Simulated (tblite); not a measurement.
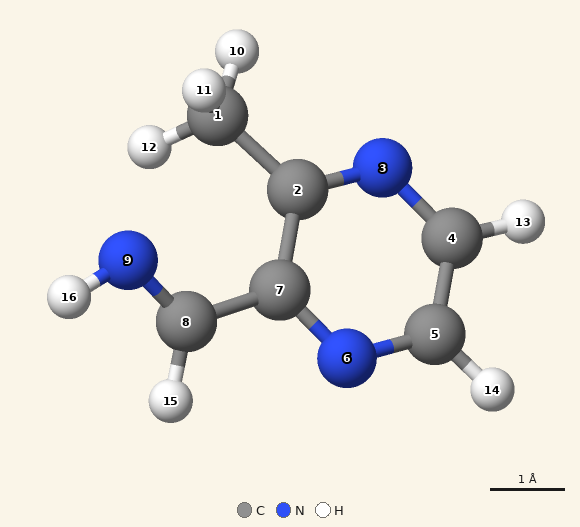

C₆H₇N₃ (charge +1, multiplicity 2), before the relaxation. A ball-and-stick model, seen at a tilt.

These are results of GFN2-xTB geometry optimisation, gas phase (tblite), not measurements.

```xyz
16

C    -0.8654    1.6883   -0.5918
C     0.2318    0.7450   -0.2644
N     1.4788    1.1381   -0.3456
C     2.4315    0.2353   -0.0470
C     2.1061   -1.1156    0.3449
N     0.8112   -1.5427    0.4434
C    -0.1168   -0.6687    0.1769
C    -1.5066   -1.2083    0.3289
N    -2.5125   -0.4597    0.6143
H    -0.4694    2.6098   -1.0159
H    -1.4277    1.9498    0.3145
H    -1.5493    1.2363   -1.3237
H     3.4643    0.5407   -0.0853
H     2.9051   -1.8183    0.5608
H    -1.6172   -2.2930    0.1845
H    -3.3714   -1.0280    0.6942
```

**What does the optimiser find from here?**

After 73 geometry steps the energy has fallen by 0.738 eV. The atom that moves furthest after the best rigid fit is H15 (0.54 Å). By element the largest moves are H 0.54 Å, N 0.43 Å, C 0.11 Å. Among the contacts that change: C2–C7 1.521 → 1.439 Å, C5–N6 1.367 → 1.301 Å, N3–C4 1.346 → 1.300 Å, C8–N9 1.286 → 1.246 Å. Bond angles that change, for instance: C8–N9–H16 110.3° → 120.9°, C2–N3–C4 117.3° → 125.0°, C5–N6–C7 116.8° → 124.1°. Among other motions, torsion angles change about C7–C8 by about 25°. The run took 0.48 s on 1 thread of Arm Neoverse V1, on a shared host.

Final geometry:

```xyz
16

C    -0.9026    1.6525   -0.4942
C     0.1620    0.6814   -0.2180
N     1.4258    0.9976   -0.3429
C     2.4218    0.1958   -0.1074
C     2.1485   -1.1168    0.3144
N     0.9011   -1.4630    0.4413
C    -0.1052   -0.6676    0.2065
C    -1.4742   -1.1738    0.3818
N    -2.4779   -0.4622    0.1836
H    -0.4676    2.5815   -0.8558
H    -1.4838    1.8495    0.4074
H    -1.6057    1.2621   -1.2303
H     3.4288    0.5647   -0.2416
H     2.9204   -1.8385    0.5349
H    -1.4867   -2.2219    0.6988
H    -3.4123   -0.8325    0.3103
```

The end point in the same view:

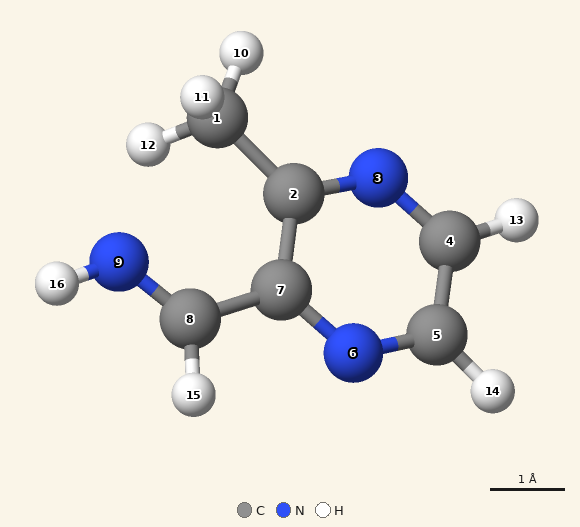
